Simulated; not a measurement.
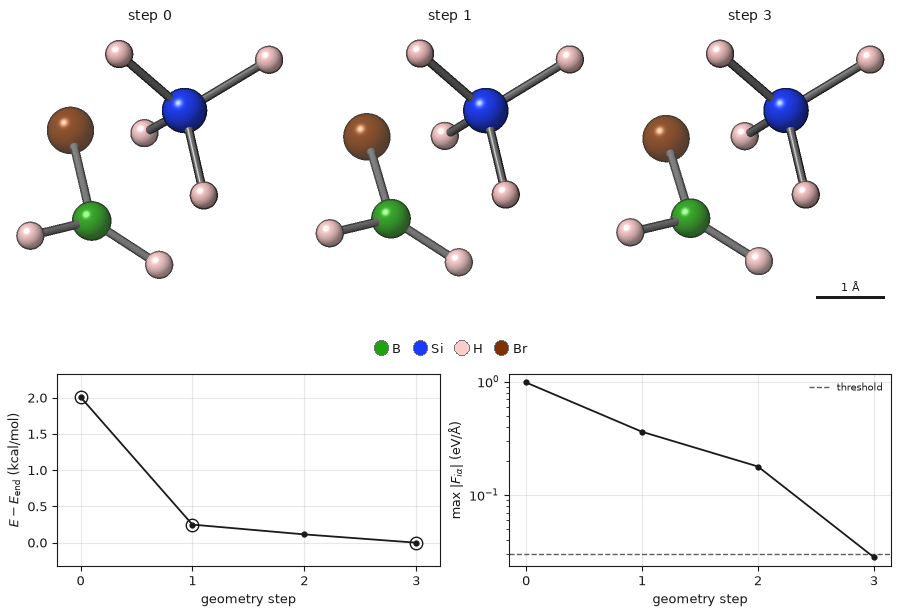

Frames of a relaxation of BSiH₆Br, marked on the history of the run. The picture is a ball-and-stick view, seen from a free direction.

The run was meant to prepare an end point of a later path (reaction) calculation, from a guessed geometry; whether the relaxed structure still is that end point isn't judged here.

These are results of RKS r2SCANh/def2-SVP, not measurements. Settings: no spin polarisation; force threshold 0.03 eV/Å; at most 50 steps.

Q: Describe the path.

A: After 3 geometry steps the energy has fallen by 2.01 kcal/mol. Largest force component: 0.98 eV/Å at the start, 0.028 eV/Å at the end. The atom that moves furthest after the best rigid fit is the Br atom (0.16 Å). By element the largest moves are Br 0.16 Å, H 0.08 Å, B 0.08 Å, Si 0.06 Å. Near-neighbour distances that change, for instance: B–Br 1.996 → 1.915 Å, H–Si 1.455 → 1.504 Å. Cost: 14 s on 2 threads of Intel(R) Xeon(R) Platinum 8375C CPU @ 2.90GHz (Ice Lake) (shared host), peak memory 0.23 GiB. From step 0 to 1: the Br atom moves most (0.13 Å), energy −1.76 kcal/mol. From step 1 to 3: the Br atom moves most (0.03 Å), energy −0.25 kcal/mol.

```tsv
step	E − E(0), kcal/mol	largest force component, eV/Å
0	0.00	0.9827
1	-1.76	0.3612
2	-1.90	0.1785
3	-2.01	0.0283
```
